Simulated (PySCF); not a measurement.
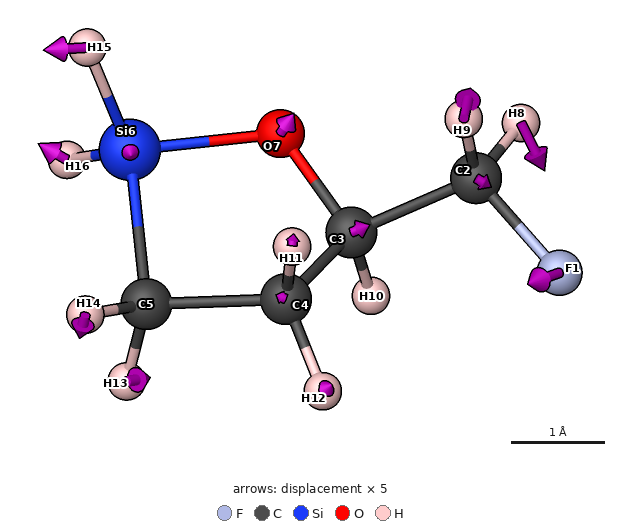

This is a relaxation of C₄H₉FOSi. The starting structure is drawn; purple arrows show the displacements, magnified 5 times. The two geometries are superimposed by the best rigid fit.

A ball-and-stick model, seen at a tilt.

The start comes from GFN2-xTB. Its atoms were then displaced at random by about 0.01 Å.

Method: PySCF 2.14.0, density-fitted response routines, PBE0-D3(BJ)/def2-SVP geometry optimisation, gas phase. 

Question: Describe the change and its energy.

Answer: The largest move after the best rigid fit is that of H8, 0.13 Å. By element the largest moves are H 0.13 Å, F 0.12 Å, O 0.06 Å, C 0.05 Å, Si 0.04 Å. Near-neighbour distances that change, for instance: Si6–H15 1.451 → 1.493 Å, Si6–O7 1.652 → 1.687 Å, F1–C2 1.403 → 1.372 Å, C5–Si6 1.916 → 1.888 Å. Among the angles between lasting bonds that change: H15–Si6–H16 114.2° → 108.8°, C3–C4–H11 111.1° → 108.4°, F1–C2–H8 106.8° → 109.4°. Over 7 geometry steps the energy falls by 4.71 kcal/mol.

Timing: the PBE0-D3(BJ)/def2-SVP geometry optimisation behind this (16 atoms in its input) took 3.4 min (wall time) on one thread of Intel Xeon at 2.5 GHz, with a peak memory of 0.6 GiB. The host was shared with other jobs, which can slow a run.
